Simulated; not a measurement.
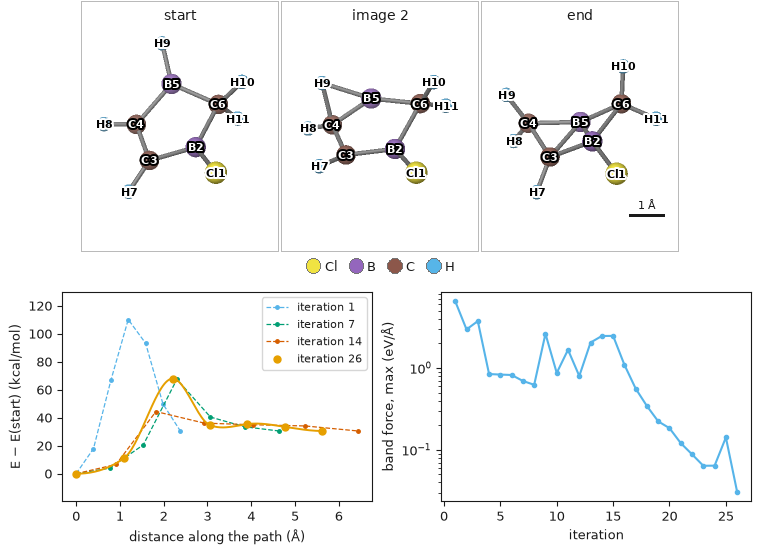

NEB run on C3H5B2Cl. Images are numbered from 0 (start) to 6 (end). The plot follows the band through its iterations. The picture is a ball-and-stick view, seen at a tilt.

Computed with RKS B3LYP/def2-SVP.

Input file:
```yaml
crystal:
  periodic: [false, false, false]
  atoms:
    - { symbol: Cl, position_ang: [1.713386, 0.213045, -2.330262] }
    - { symbol: B, position_ang: [0.548571, -0.020527, -1.02039] }
    - { symbol: C, position_ang: [0.515996, -1.273278, -0.09104] }
    - { symbol: C, position_ang: [-0.130989, -0.931222, 1.062499] }
    - { symbol: B, position_ang: [-0.476197, 0.591817, 0.999162] }
    - { symbol: C, position_ang: [-0.493627, 1.05075, -0.51491] }
    - { symbol: H, position_ang: [0.983737, -2.250038, -0.263299] }
    - { symbol: H, position_ang: [-0.243787, -1.619226, 1.908923] }
    - { symbol: H, position_ang: [-0.54897, 1.322662, 1.958284] }
    - { symbol: H, position_ang: [-0.325452, 2.108007, -0.760019] }
    - { symbol: H, position_ang: [-1.477167, 0.750909, -0.928247] }
basis:
  gaussian: { orbitals: def2-SVP }
hamiltonian:
  xc: b3lyp
neb:
  order_check: false
  images: 5
  f_tol: 0.05
  max_iterations: 60
  initial_path: linear
  final_atoms:
    - { symbol: Cl, position_ang: [1.51663445, -0.05045307, -2.43293707] }
    - { symbol: B, position_ang: [0.60325192, 0.15709231, -0.92215602] }
    - { symbol: C, position_ang: [0.59236904, -0.87315981, 0.20132313] }
    - { symbol: C, position_ang: [-0.10426455, -0.51164365, 1.54190683] }
    - { symbol: B, position_ang: [-0.72316658, 0.03705442, 0.27375742] }
    - { symbol: C, position_ang: [-0.71001393, 1.12086912, -0.78430086] }
    - { symbol: H, position_ang: [1.00995061, -1.86988598, 0.03785787] }
    - { symbol: H, position_ang: [-0.57759044, -1.37438744, 2.02588709] }
    - { symbol: H, position_ang: [0.41895189, 0.13842435, 2.25696871] }
    - { symbol: H, position_ang: [-0.69558153, 2.16767437, -0.4530947] }
    - { symbol: H, position_ang: [-1.26503988, 1.00131439, -1.72451139] }
```

Command:
```bash
dft run input.yaml --threads 2 --pin off --max-ram 3072MiB --backend cpu --events-out ev --progress --plain --runs-dir out
```

How did the profile develop, and is the result final?

The run is converged, with reservations. The band converged in 26 iterations. The largest component of the band force went from 6.5 to 0.031 eV/Å. The climbing image converged on the top of the path. Its curvatures weren't checked. The straight starting path can push atoms close together and costs iterations. The first iteration put the highest image at 110.2 kcal/mol. The highest point, image 2, lies 68.0 kcal/mol above the start and 37.4 kcal/mol above the end; the end is at +30.5 kcal/mol relative to the start.

Cost: 5.9 min on 2 threads of Arm Neoverse V2, with other jobs on the host, peak memory 0.27 GiB.
